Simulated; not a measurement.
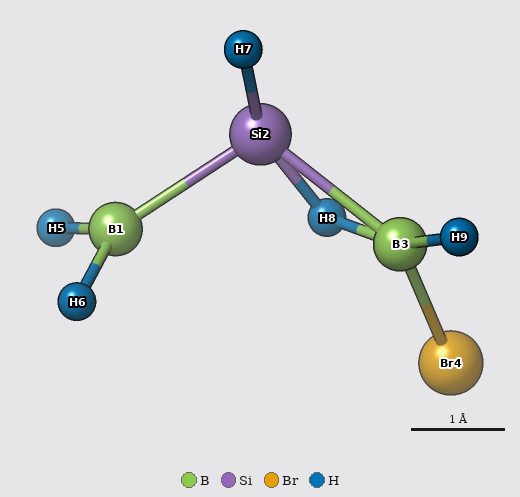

The input geometry (ball-and-stick view, seen at a tilt; atoms are numbered from 1 in the order of the input).

## Run report: B₂SiH₅Br, geometry relaxation

The run: geometry relaxation of B₂SiH₅Br. Method and program: UKS B3LYP-D4/def2-SVP.

It belongs to a series of runs on one base structure; here: end point B relaxed. Figures and captions count atoms from 1; the log counts them from 0 in places.

Input file
```yaml
crystal:
  periodic: [false, false, false]
  atoms:
    - { symbol: B, position_ang: [-0.3295, 1.0439, -1.1532] }
    - { symbol: Si, position_ang: [0.5617, -0.3976, -0.3472] }
    - { symbol: B, position_ang: [-0.0519, -0.5929, 1.4782] }
    - { symbol: Br, position_ang: [-1.8654, -0.968, 1.8907] }
    - { symbol: H, position_ang: [-1.062, 0.8959, -2.1258] }
    - { symbol: H, position_ang: [-0.2811, 2.1893, -0.7094] }
    - { symbol: H, position_ang: [2.0382, -0.1281, -0.3708] }
    - { symbol: H, position_ang: [-0.42999, -0.6674, 0.37348] }
    - { symbol: H, position_ang: [0.7645, -0.4755, 2.4153] }
magnetization:
  spin_polarized: true
basis:
  gaussian: { orbitals: def2-SVP }
hamiltonian:
  xc: b3lyp
  dispersion: d4
relax:
  f_tol: 0.02
  max_steps: 50
```

Machine: 2 threads of AMD EPYC (Zen 3), 16 GiB of memory available, shared host.

Command:
```bash
dft run input.yaml --threads 2 --pin off --max-ram 3072MiB --backend cpu --events-out ev --progress --plain --runs-dir out
```

Output
```
The last accepted step is kept in [file] (removed where the run ends without a failure and the disk answers)
Engine: dft, x86_64-unknown-linux-gnu
Functional definition: B3LYP
  parameter a0 = 0.2
  parameter ax = 0.72
  parameter ac = 0.81
  exchange = (1 - a0 - ax)*slater_x + ax*b88_x + a0*exact_x
  correlation = (1 - ac)*vwn_rpa_c + ac*lyp_c
1098 factors; integrals over basis functions are off by at most 3.8e-4 eV
mean field evaluation 1: about -79339.3552 eV, gradient 1.8e1 eV
mean field evaluation 2: about -79337.4583 eV, gradient 2.4e1 eV
mean field evaluation 4: about -79341.6879 eV, gradient 2.1e0 eV
mean field evaluation 8: about -79341.7351 eV, gradient 1.2e-1 eV
mean field evaluation 16: about -79341.7352 eV, gradient 6.0e-5 eV
mean field -79341.73522098 eV, -2915.7549896112 hartree, gradient 1.9e-5 eV, S^2 0.000000; 2 other end points of the search recorded, 0 dependent functions left out
the calculation of the forces begins
reference -79341.73548865 eV, -2915.7549994479 hartree; 32, 32 occupied and 71, 71 virtual orbitals, 1098 factors
relax step   1: F+E_penalty+E_count = -79342.06716130 eV  Δ(F+E_penalty+E_count) = +0.000e0 eV  max|allowed force component| = 7.960e0 eV/Å  Δτ_max = 0.0000 Å  (49 SCF iters, accepted)
these checks for a lower state are left out or cut short: starts, cluster_reference, orbital_swaps, neighbouring_geometries, increment
1098 factors; integrals over basis functions are off by at most 4.0e-4 eV
mean field evaluation 32: about -79343.4110 eV, gradient 1.7e-5 eV
mean field -79343.41103671 eV, -2915.8165747035 hartree, gradient 1.7e-5 eV, S^2 0.000000; 0 other end points of the search recorded, 0 dependent functions left out
[... from here on the field's lines of each further geometry are left out, up to the last ...]
relax step   2: F+E_penalty+E_count = -79343.73210293 eV  Δ(F+E_penalty+E_count) = -1.665e0 eV  max|allowed force component| = 3.159e0 eV/Å  Δτ_max = 0.1948 Å  (40 SCF iters, accepted)
relax step   3: F+E_penalty+E_count = -79344.64335409 eV  Δ(F+E_penalty+E_count) = -9.113e-1 eV  max|allowed force component| = 2.038e0 eV/Å  Δτ_max = 0.1914 Å  (35 SCF iters, accepted)
relax step   4: F+E_penalty+E_count = -79345.18109769 eV  Δ(F+E_penalty+E_count) = -5.377e-1 eV  max|allowed force component| = 1.127e0 eV/Å  Δτ_max = 0.1920 Å  (34 SCF iters, accepted)
relax step   5: F+E_penalty+E_count = -79345.66360056 eV  Δ(F+E_penalty+E_count) = -4.825e-1 eV  max|allowed force component| = 1.355e0 eV/Å  Δτ_max = 0.1942 Å  (33 SCF iters, accepted)
relax step   6: F+E_penalty+E_count = -79346.10806946 eV  Δ(F+E_penalty+E_count) = -4.445e-1 eV  max|allowed force component| = 1.269e0 eV/Å  Δτ_max = 0.1985 Å  (32 SCF iters, accepted)
relax step   7: F+E_penalty+E_count = -79346.35669312 eV  Δ(F+E_penalty+E_count) = -2.486e-1 eV  max|allowed force component| = 6.212e-1 eV/Å  Δτ_max = 0.1961 Å  (32 SCF iters, accepted)
relax step   8: F+E_penalty+E_count = -79346.47088305 eV  Δ(F+E_penalty+E_count) = -1.142e-1 eV  max|allowed force component| = 5.845e-1 eV/Å  Δτ_max = 0.1946 Å  (32 SCF iters, accepted)
relax step   9: F+E_penalty+E_count = -79346.55487303 eV  Δ(F+E_penalty+E_count) = -8.399e-2 eV  max|allowed force component| = 6.357e-1 eV/Å  Δτ_max = 0.1951 Å  (32 SCF iters, accepted)
relax step  10: F+E_penalty+E_count = -79346.58607929 eV  Δ(F+E_penalty+E_count) = -3.121e-2 eV  max|allowed force component| = 1.397e-1 eV/Å  Δτ_max = 0.0824 Å  (31 SCF iters, accepted)
relax step  11: F+E_penalty+E_count = -79346.59489236 eV  Δ(F+E_penalty+E_count) = -8.813e-3 eV  max|allowed force component| = 1.191e-1 eV/Å  Δτ_max = 0.0615 Å  (29 SCF iters, accepted)
relax step  12: F+E_penalty+E_count = -79346.60089172 eV  Δ(F+E_penalty+E_count) = -5.999e-3 eV  max|allowed force component| = 1.493e-1 eV/Å  Δτ_max = 0.0868 Å  (30 SCF iters, accepted)
relax step  13: F+E_penalty+E_count = -79346.60286658 eV  Δ(F+E_penalty+E_count) = -1.975e-3 eV  max|allowed force component| = 8.524e-2 eV/Å  Δτ_max = 0.0395 Å  (29 SCF iters, accepted)
relax step  14: F+E_penalty+E_count = -79346.60350266 eV  Δ(F+E_penalty+E_count) = -6.361e-4 eV  max|allowed force component| = 4.173e-2 eV/Å  Δτ_max = 0.0110 Å  (27 SCF iters, accepted)
relax step  15: F+E_penalty+E_count = -79346.60366133 eV  Δ(F+E_penalty+E_count) = -1.587e-4 eV  max|allowed force component| = 4.038e-2 eV/Å  Δτ_max = 0.0276 Å  (29 SCF iters, accepted)
the calculation of the forces begins
reference -79346.27906124 eV, -2915.9219726610 hartree; 32, 32 occupied and 71, 71 virtual orbitals, 1098 factors
relax step  16: F+E_penalty+E_count = -79346.60393767 eV  Δ(F+E_penalty+E_count) = -2.763e-4 eV  max|allowed force component| = 1.795e-2 eV/Å  Δτ_max = 0.0085 Å  (27 SCF iters, accepted)
1098 factors; integrals over basis functions are off by at most 5.7e-4 eV
mean field evaluation 128: about -79346.2591 eV, gradient 9.7e-1 eV
```

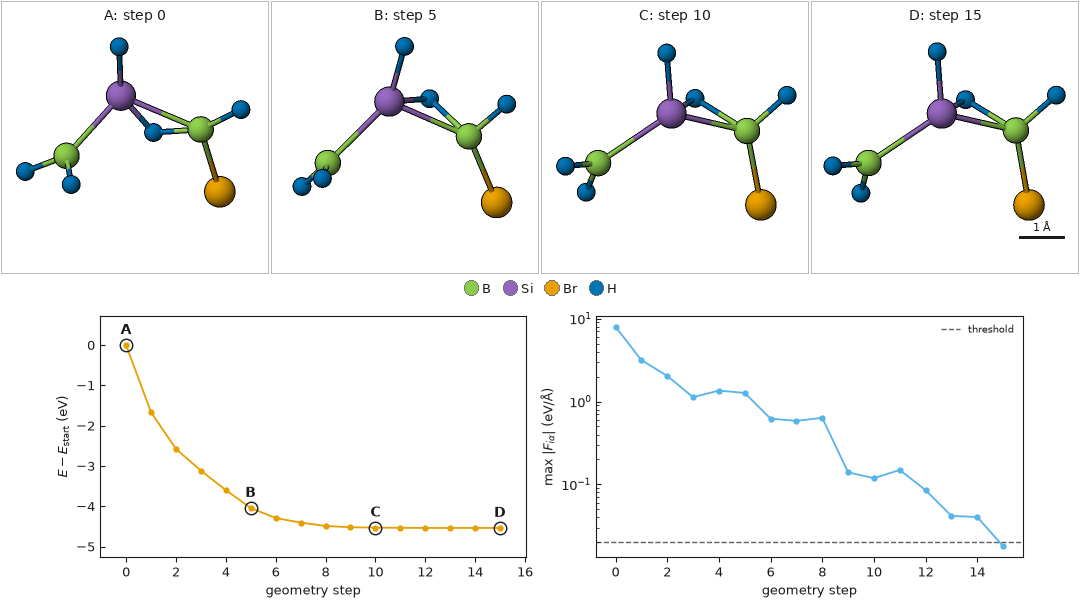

Frames of the relaxation (ball-and-stick view, seen at a tilt) above the curves, on which the letters mark them (the first geometry is step 0 here and step 1 in the log).

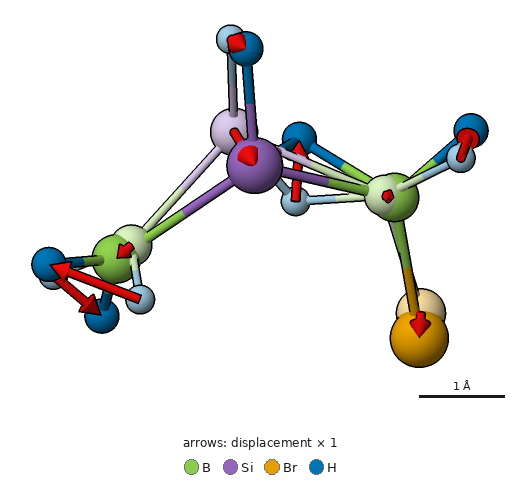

Start (faint) and end (solid) with the displacements as red arrows, at true length (ball-and-stick view, seen at a tilt). The two geometries are laid on each other by the best rigid fit. The largest move after the best rigid fit is that of H6, 1.16 Å. By element the largest moves are H 1.16 Å, Si 0.88 Å, Br 0.34 Å, B 0.25 Å. Among the contacts that change: Si2–H8 1.255 → 1.650 Å, B3–H8 1.170 → 1.442 Å, B1–Si2 1.877 → 1.981 Å, B3–Br4 1.897 → 1.945 Å. Among the angles that change: H8–B3–H9 157.8° → 107.3°, H7–Si2–H8 145.6° → 101.1°, Si2–H8–B3 105.8° → 77.4°. The energy falls by 4.537 eV in 15 geometry steps. The largest force component goes from 8 to 0.018 eV/Å. (Atoms are counted from 1 in the order of the input.)

```
mean field -79346.27879133 eV, -2915.9219627419 hartree, gradient 1.2e-5 eV, S^2 0.000000; 1 other end points of the search recorded, 0 dependent functions left out
the calculation of the forces begins
reference -79346.27906124 eV, -2915.9219726610 hartree; 32, 32 occupied and 71, 71 virtual orbitals, 1098 factors
Total energy: -79346.60420758 eV, -2915.9339215686 hartree
Atom 0 at    -0.406992     1.252775    -1.272036 Å, force    -0.016929     0.004871     0.000984 eV/Å
Atom 1 at     0.656524     0.337758     0.126886 Å, force     0.000018    -0.013892     0.010448 eV/Å
Atom 2 at    -0.131055    -0.694460     1.568811 Å, force     0.010542    -0.003293    -0.017948 eV/Å
Atom 3 at    -2.038972    -0.670052     1.945946 Å, force    -0.008378     0.000940     0.002848 eV/Å
Atom 4 at    -1.520368     0.874990    -1.525401 Å, force     0.003372    -0.003964    -0.001866 eV/Å
Atom 5 at     0.017626     2.237199    -1.820560 Å, force     0.008664     0.004184    -0.003188 eV/Å
Atom 6 at     2.105015     0.080204    -0.108649 Å, force    -0.000767    -0.000689     0.001077 eV/Å
Atom 7 at     0.074218    -1.201870     0.234857 Å, force     0.000560     0.008142     0.009257 eV/Å
Atom 8 at     0.588514    -1.316943     2.301426 Å, force     0.002920     0.003701    -0.001613 eV/Å
Dipole moment:     0.298640     0.168623    -0.335350 e Å
```

Trajectory as extended XYZ (Å, eV, eV/Å), 16 frames, from step=1 to step=16
```
9
Properties=species:S:1:pos:R:3:forces:R:3 step=1 energy=-79342.06716
B    -0.3295    1.0439   -1.1532   -2.0986   2.2903  -1.4870
Si    0.5617   -0.3976   -0.3472    7.9604   0.3895  -5.3260
B    -0.0519   -0.5929    1.4782    0.3569   0.8431   3.4421
Br   -1.8654   -0.9680    1.8907   -1.4331  -0.1915   1.0098
H    -1.0620    0.8959   -2.1258    0.1204   0.1168   0.3896
H    -0.2811    2.1893   -0.7094    0.3573  -0.3917  -0.3499
H     2.0382   -0.1281   -0.3708   -0.1215  -0.0880   0.8581
H    -0.4300   -0.6674    0.3735   -4.9324  -2.3458   2.7848
H     0.7645   -0.4755    2.4153   -0.2094  -0.6227  -1.3215
9
Properties=species:S:1:pos:R:3:forces:R:3 step=2 energy=-79343.73210
B    -0.4026    1.0816   -1.2037   -0.2754   1.0987  -0.5179
Si    0.6475   -0.3512   -0.3783    3.1586   1.4748  -2.4161
B    -0.0969   -0.5683    1.4903   -0.2612   0.9020   2.1231
Br   -1.9264   -0.9415    2.0398   -0.0983   0.1444   0.3732
H    -1.1450    0.9249   -2.1461   -0.2865  -0.0971   0.3813
H    -0.2178    2.2303   -0.8280    0.1818  -0.2818  -0.3460
H     2.1114   -0.0678   -0.2006   -0.3295  -0.2054   0.6658
H    -0.4245   -0.8101    0.3532   -1.8522  -2.5977   0.5576
H     0.7987   -0.5983    2.3247   -0.2373  -0.4378  -0.8212
9
Properties=species:S:1:pos:R:3:forces:R:3 step=3 energy=-79344.64335
B    -0.4205    1.1323   -1.2455    0.3799   0.2708   0.1414
Si    0.7028   -0.2974   -0.4091    0.2154   1.5276  -0.5196
B    -0.1302   -0.5159    1.4957   -0.2969   0.6792   0.6677
Br   -1.9595   -0.9105    2.1076    0.3711   0.3432   0.0605
H    -1.2180    0.9302   -2.1204   -0.3652  -0.0931   0.2931
H    -0.1859    2.2659   -0.8804    0.1541  -0.1015  -0.4135
H     2.1495   -0.0616   -0.1054   -0.3051  -0.2975   0.4439
H    -0.3907   -0.9977    0.3368    0.1494  -2.0381  -0.2553
H     0.7970   -0.6456    2.2718   -0.3027  -0.2906  -0.4182
9
Properties=species:S:1:pos:R:3:forces:R:3 step=4 energy=-79345.18110
B    -0.4361    1.1772   -1.2587    0.5516  -0.2775   0.1295
Si    0.7154   -0.2296   -0.4177   -1.0422   1.1271   0.6816
B    -0.1485   -0.4774    1.4912   -0.1497   0.2378  -0.2820
Br   -1.9698   -0.8757    2.1293    0.4061   0.4187  -0.0799
H    -1.2698    0.9297   -2.0870   -0.3502  -0.0175   0.3509
H    -0.1572    2.3021   -0.9322    0.1384   0.0720  -0.3485
H     2.1557   -0.0795   -0.0528   -0.2460  -0.2996   0.2011
H    -0.3212   -1.1765    0.3292    0.9663  -1.1031  -0.4846
H     0.7761   -0.6707    2.2501   -0.2742  -0.1579  -0.1682
9
Properties=species:S:1:pos:R:3:forces:R:3 step=5 energy=-79345.66360
B    -0.4313    1.2114   -1.2809    0.2351  -0.5319  -0.0303
Si    0.6955   -0.1422   -0.3839   -1.1155   0.5429   1.3551
B    -0.1627   -0.4712    1.4759   -0.0185   0.0322  -0.5979
Br   -1.9751   -0.8291    2.1279    0.2693   0.3710  -0.1678
H    -1.3379    0.9276   -2.0253   -0.1366   0.0898   0.3948
H    -0.1261    2.3358   -0.9975    0.1428   0.1638  -0.3080
H     2.1434   -0.1101   -0.0179   -0.2276  -0.2143  -0.0824
H    -0.2041   -1.3305    0.3114    0.9929  -0.3232  -0.5302
H     0.7427   -0.6922    2.2416   -0.1420  -0.1303  -0.0333
9
Properties=species:S:1:pos:R:3:forces:R:3 step=6 energy=-79346.10807
B    -0.4345    1.2278   -1.2974    0.0977  -0.2289  -0.2160
Si    0.6541   -0.0262   -0.2787   -0.5075  -0.2692   1.2692
B    -0.1809   -0.4961    1.4711    0.1216  -0.0850  -0.3823
Br   -1.9936   -0.7720    2.1132    0.0833   0.2304  -0.1874
H    -1.4086    0.9261   -1.9457    0.0200   0.1382   0.3104
H    -0.0819    2.3660   -1.1062   -0.0244   0.0191  -0.2728
H     2.1303   -0.1386   -0.0208   -0.3439   0.0244  -0.2774
H    -0.0480   -1.4470    0.2734    0.5937   0.3548  -0.3276
H     0.7076   -0.7404    2.2425   -0.0405  -0.1839   0.0840
9
Properties=species:S:1:pos:R:3:forces:R:3 step=7 energy=-79346.35669
B    -0.4094    1.2361   -1.3569   -0.3308   0.0460   0.2242
Si    0.6076    0.0900   -0.1349    0.2567  -0.5696   0.4592
B    -0.1862   -0.5598    1.5137    0.2412  -0.1865   0.0181
Br   -2.0243   -0.7220    2.0996    0.0162   0.0803  -0.1748
H    -1.4808    0.9334   -1.8462    0.3599   0.1241   0.0588
H    -0.0358    2.3912   -1.2952   -0.0582  -0.1727  -0.3494
H     2.1085   -0.0986   -0.0646   -0.4787   0.1746  -0.1814
H     0.0921   -1.4704    0.2495    0.0720   0.6212  -0.0870
H     0.6729   -0.9004    2.2863   -0.0782  -0.1174   0.0323
9
Properties=species:S:1:pos:R:3:forces:R:3 step=8 energy=-79346.47088
B    -0.4478    1.2577   -1.2981    0.3976   0.3471  -0.3648
Si    0.5926    0.1283   -0.0572    0.1432  -0.1105   0.2541
B    -0.1665   -0.6232    1.5533    0.2261   0.0209   0.1480
Br   -2.0301   -0.7056    2.0775    0.0221  -0.0106  -0.1384
H    -1.4860    0.9380   -1.8203    0.0215   0.0523   0.1692
H     0.0103    2.3912   -1.4843   -0.3002  -0.5845   0.0876
H     2.0886   -0.0346   -0.0922   -0.3401   0.1151  -0.1027
H     0.1228   -1.4251    0.2451   -0.0933   0.3315  -0.0717
H     0.6606   -1.0272    2.3274   -0.0769  -0.1613   0.0188
9
Properties=species:S:1:pos:R:3:forces:R:3 step=9 energy=-79346.55487
B    -0.4204    1.2441   -1.3264    0.1258   0.6357   0.0000
Si    0.5892    0.2276    0.0470    0.1383  -0.1348   0.0370
B    -0.1345   -0.6546    1.6141    0.1846  -0.2096   0.0086
Br   -2.0260   -0.7017    2.0492    0.0211   0.0073  -0.0189
H    -1.5045    0.9320   -1.7464    0.0659  -0.0710   0.0181
H     0.0377    2.3448   -1.6531   -0.1918  -0.6223   0.0856
H     2.0651    0.0509   -0.1177   -0.1189   0.0330  -0.0086
H     0.0928   -1.3238    0.2293   -0.0162   0.2132   0.0674
H     0.6451   -1.2197    2.3555   -0.2088   0.1485  -0.1891
9
Properties=species:S:1:pos:R:3:forces:R:3 step=10 energy=-79346.58608
B    -0.4236    1.2533   -1.2861   -0.0231   0.0054  -0.0943
Si    0.6093    0.2703    0.0852    0.0354  -0.0354   0.0231
B    -0.1298   -0.6663    1.6078    0.0742  -0.1397  -0.0268
Br   -2.0292   -0.6879    2.0167    0.0195   0.0076  -0.0121
H    -1.5043    0.9040   -1.6862    0.0315  -0.0080   0.0868
H     0.0449    2.2812   -1.7049   -0.0155   0.0291  -0.0308
H     2.0695    0.0746   -0.1341   -0.0023   0.0146   0.0224
H     0.0859   -1.2665    0.2136   -0.0331   0.0730   0.1135
H     0.6216   -1.2631    2.3393   -0.0866   0.0534  -0.0816
9
Properties=species:S:1:pos:R:3:forces:R:3 step=11 energy=-79346.59489
B    -0.4170    1.2505   -1.2824   -0.0252  -0.0209  -0.0020
Si    0.6244    0.2897    0.1031    0.0150   0.1191  -0.0141
B    -0.1269   -0.6810    1.5993   -0.0459  -0.0106  -0.0972
Br   -2.0297   -0.6744    1.9968    0.0125  -0.0076  -0.0060
H    -1.5127    0.8924   -1.6264    0.0090  -0.0107   0.0442
H     0.0406    2.2585   -1.7547    0.0080   0.0351  -0.0324
H     2.0821    0.0959   -0.1208    0.0335  -0.0341   0.0151
H     0.0784   -1.2345    0.2138   -0.0253  -0.0539   0.0865
H     0.6055   -1.2975    2.3226    0.0185  -0.0165   0.0059
9
Properties=species:S:1:pos:R:3:forces:R:3 step=12 energy=-79346.60089
B    -0.4125    1.2530   -1.2719   -0.0165  -0.0095  -0.0280
Si    0.6478    0.3231    0.1255   -0.0029   0.1493  -0.0302
B    -0.1272   -0.6894    1.5841   -0.0647   0.0086  -0.0876
Br   -2.0351   -0.6674    1.9603    0.0037  -0.0031   0.0051
H    -1.5265    0.8784   -1.5418    0.0670   0.0355   0.0292
H     0.0320    2.2317   -1.8217   -0.0341  -0.0455   0.0323
H     2.1009    0.0994   -0.1039    0.0257  -0.0287   0.0033
H     0.0779   -1.1981    0.2200   -0.0251  -0.0912   0.0332
H     0.5872   -1.3311    2.3006    0.0468  -0.0155   0.0426
9
Properties=species:S:1:pos:R:3:forces:R:3 step=13 energy=-79346.60287
B    -0.4087    1.2493   -1.2703   -0.0069   0.0013   0.0377
Si    0.6588    0.3356    0.1298    0.0017   0.0852  -0.0496
B    -0.1321   -0.6939    1.5690   -0.0283   0.0227  -0.0193
Br   -2.0404   -0.6671    1.9427    0.0066  -0.0083  -0.0078
H    -1.5301    0.8796   -1.5025    0.0224   0.0049  -0.0096
H     0.0228    2.2215   -1.8354   -0.0033  -0.0010  -0.0096
H     2.1097    0.0902   -0.0982    0.0112  -0.0096   0.0024
H     0.0819   -1.1918    0.2194   -0.0318  -0.0694   0.0317
H     0.5827   -1.3238    2.2967    0.0283  -0.0258   0.0242
9
Properties=species:S:1:pos:R:3:forces:R:3 step=14 energy=-79346.60350
B    -0.4090    1.2558   -1.2689    0.0417  -0.0110  -0.0138
Si    0.6587    0.3372    0.1271    0.0016   0.0206  -0.0005
B    -0.1324   -0.6934    1.5676    0.0299  -0.0178   0.0077
Br   -2.0409   -0.6740    1.9392   -0.0081  -0.0001   0.0035
H    -1.5275    0.8828   -1.5016   -0.0220   0.0006  -0.0049
H     0.0208    2.2251   -1.8418   -0.0063  -0.0068   0.0231
H     2.1102    0.0836   -0.0970   -0.0140   0.0021  -0.0062
H     0.0778   -1.1983    0.2273   -0.0052  -0.0030   0.0087
H     0.5870   -1.3194    2.2994   -0.0176   0.0153  -0.0176
9
Properties=species:S:1:pos:R:3:forces:R:3 step=15 energy=-79346.60366
B    -0.4055    1.2497   -1.2696   -0.0275   0.0404  -0.0066
Si    0.6600    0.3436    0.1320   -0.0164  -0.0230   0.0078
B    -0.1315   -0.6960    1.5674    0.0146   0.0011  -0.0113
Br   -2.0396   -0.6645    1.9448   -0.0041   0.0010  -0.0055
H    -1.5175    0.8678   -1.5225    0.0037  -0.0073  -0.0046
H     0.0147    2.2358   -1.8196    0.0068  -0.0056  -0.0046
H     2.1047    0.0818   -0.1152    0.0224  -0.0036   0.0110
H     0.0758   -1.1956    0.2334   -0.0104  -0.0059   0.0180
H     0.5833   -1.3229    2.3005    0.0109   0.0029  -0.0042
9
Properties=species:S:1:pos:R:3:forces:R:3 step=16 energy=-79346.60394
B    -0.4070    1.2528   -1.2720   -0.0169   0.0049   0.0010
Si    0.6565    0.3378    0.1269    0.0000  -0.0139   0.0104
B    -0.1311   -0.6945    1.5688    0.0105  -0.0033  -0.0179
Br   -2.0390   -0.6701    1.9459   -0.0084   0.0009   0.0028
H    -1.5204    0.8750   -1.5254    0.0034  -0.0040  -0.0019
H     0.0176    2.2372   -1.8206    0.0087   0.0042  -0.0032
H     2.1050    0.0802   -0.1086   -0.0008  -0.0007   0.0011
H     0.0742   -1.2019    0.2349    0.0006   0.0081   0.0093
H     0.5885   -1.3169    2.3014    0.0029   0.0037  -0.0016
```

Results in brief

| quantity | value |
| --- | --- |
| outcome | converged |
| total energy | −79346.6042 eV |
| mean-field energy | −79346.2791 eV |
| largest force (length of the vector) at the end | 0.021 eV/Å |
| wall time | 87 s (CPU time 2.8 min) |
| peak memory | 0.36 GiB |
